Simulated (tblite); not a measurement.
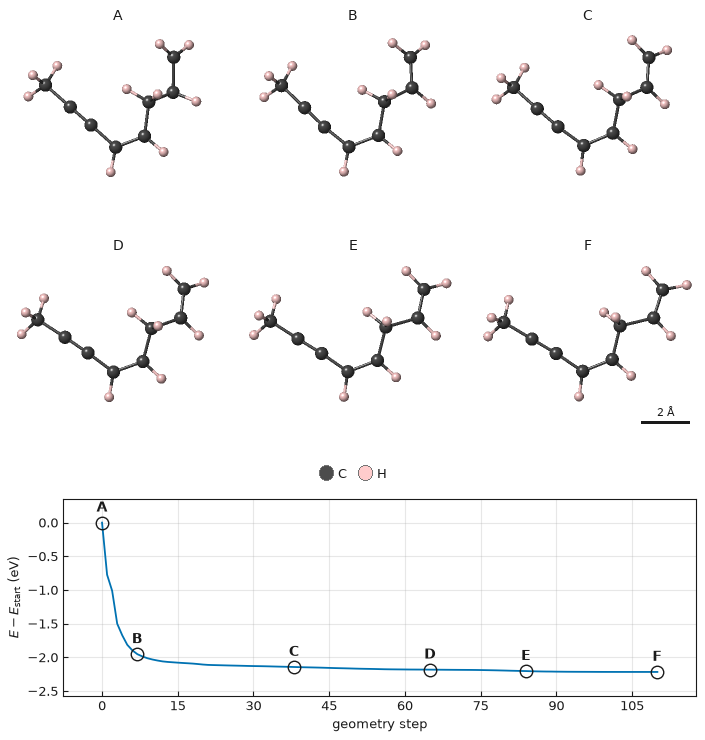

Frames of a relaxation of C8H10 (charge +1, multiplicity 2), marked on the history of the run. The picture is a ball-and-stick view, seen at a tilt.

These are results of tblite, GFN2-xTB geometry optimisation, gas phase, not measurements. 

Q: Describe the path.

A: Over 110 geometry steps the energy falls by 2.216 eV. The largest move after the best rigid fit is that of an H atom, 1.40 Å. Largest moves by element: H 1.40 Å, C 0.82 Å. Some distances before and after: C–C 1.496 → 1.333 Å, C–C 1.455 → 1.383 Å, C–C 1.468 → 1.418 Å, C–H 1.120 → 1.081 Å. Among the angles between lasting bonds that change: C–C–C 106.0° → 122.7°, C–C–H 109.1° → 120.5°, C–C–H 107.2° → 116.8°. Among other motions, groups turn about C–C by about 35°. The run took 0.56 s on 1 thread of Arm Neoverse V2, with other jobs on the host. From step 0 to 7: a C atom moves most (0.43 Å), energy −1.952 eV. From step 7 to 38: an H atom moves most (0.36 Å), energy −0.190 eV. From step 38 to 65: an H atom moves most (0.45 Å), energy −0.039 eV. From step 65 to 84: H atoms move most (0.40 Å), energy −0.021 eV. From step 84 to 110: H atoms move most (0.40 Å), energy −0.013 eV.

| step | E − E(0), eV |
| --- | --- |
| 0 | 0.0000 |
| 1 | -0.7733 |
| 2 | -1.0110 |
| 3 | -1.4989 |
| 4 | -1.6718 |
| 5 | -1.8133 |
| 6 | -1.8951 |
| 7 | -1.9521 |
| 8 | -1.9859 |
| 9 | -2.0122 |
| 10 | -2.0313 |
| 15 | -2.0777 |
| 21 | -2.1110 |
| 26 | -2.1211 |
| 31 | -2.1295 |
| 36 | -2.1382 |
| 42 | -2.1493 |
| 47 | -2.1598 |
| 52 | -2.1691 |
| 57 | -2.1767 |
| 63 | -2.1804 |
| 68 | -2.1831 |
| 73 | -2.1855 |
| 78 | -2.1916 |
| 84 | -2.2026 |
| 89 | -2.2100 |
| 94 | -2.2134 |
| 99 | -2.2150 |
| 105 | -2.2154 |
| 110 | -2.2156 |
